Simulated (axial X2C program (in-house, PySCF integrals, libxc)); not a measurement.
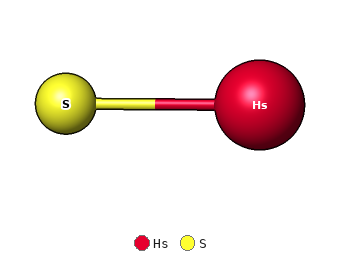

**Figure 1.** The molecule at the reference distance of 2.046 Å.

## Relativistic diatomic calculation, with input and output: HsS⁺

HsS⁺, single determinant with Ω = 5/2. Level asked for: PBE0, two-component X2C with atomic mean-field Coulomb and Gaunt terms, Hs dyall-cv3z, S dyall-av3z (cores contracted) (axial X2C program (in-house, PySCF integrals, libxc)).

Input:
```
{"zs": [108, 16], "q": 1, "bas": ["dyall-cv3z", "dyall-av3z"], "levels": ["PBE0", "HF", "r2SCAN0"], "cc": true, "r0": 2.19, "thr": -2.0, "nmax": 90, "npts": 10, "nst": 2, "ntry": 6}
```

The line is the task of a batch: nuclear charges, charge, bases, the levels to run, a first guess of the distance and further settings. This report covers PBE0 with spin-orbit coupling. The log is that of the reference distance 2.046 Å.

Hardware: 1 CPU thread, shared host.

The run was one of a batch that the task file lists, launched with:
```bash
python <driver script> task.json out
```

Output:
```
two-component X2C + atomic mean field  PBE0
basis functions 283  fitting functions 1258  grid points 5083
iter        total energy     max residual
   1     -43167.806754209     2.09e+01
   2     -43175.157930775     7.22e-02
   3     -43175.072236177     1.27e-01
   4     -43175.253657200     1.43e-02
   5     -43175.248713640     1.85e-02
   6     -43175.259055261     1.02e-03
   7     -43175.259081540     1.06e-03
   8     -43175.259117722     2.39e-04
   9     -43175.259126011     1.78e-04
  10     -43175.259132331     1.15e-04
  11     -43175.259136094     5.96e-05
  12     -43175.259138273     2.01e-05
  13     -43175.259138527     9.64e-06
  14     -43175.259138558     3.81e-06
  15     -43175.259138564     2.33e-06
  16     -43175.259138564     4.69e-07
converged
one-electron -58971.59207257  Coulomb 16097.84766876  exact exchange -169.90747636  xc functional -523.89795811  nuclear repulsion 446.92972652  atomic mean-field constant -54.63902680
```

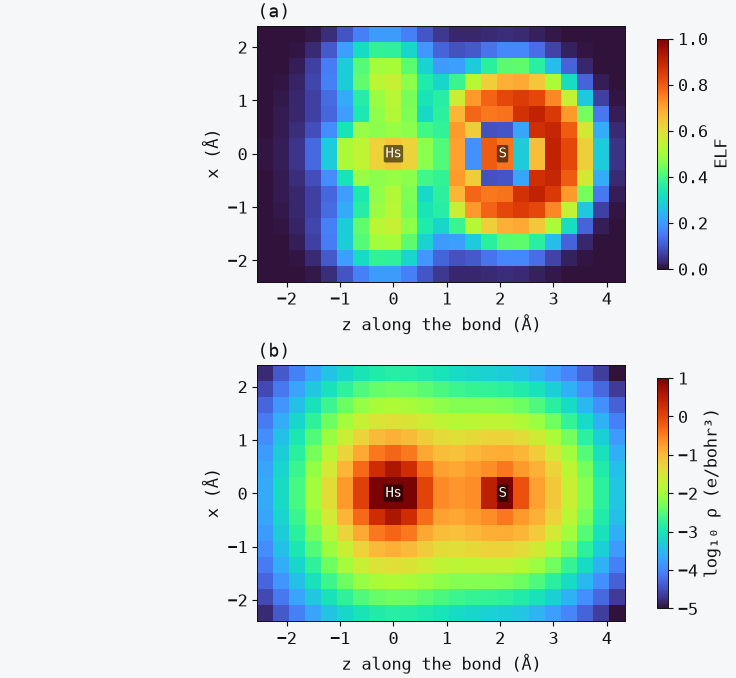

**Figure 2.** (a) electron localisation function; (b) electron density on a logarithmic scale, in a plane that holds the axis, at 2.05 Å, on points 0.3 Å apart (one half computed, the other mirrored); the structure near the nuclei is finer than these points.

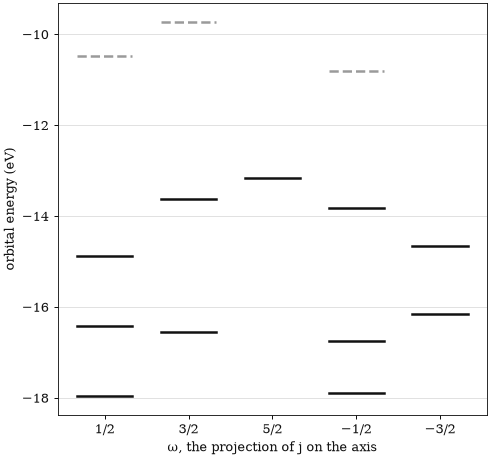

**Figure 3.** Orbital energies near the frontier at 2.05 Å, filled (solid) and empty (dashed). The highest filled spinor (5/2; 97 % Hs d) lies at −13.15 eV, the lowest empty one (−1/2; 34 % Hs d, 24 % S p) at −10.82 eV.

Outcome:

- outcome: not converged in a step after the SCF shown
- wall time: 15 s

What went wrong:

The SCF whose log is shown converged, but a later step did not. The run therefore gave no full result.
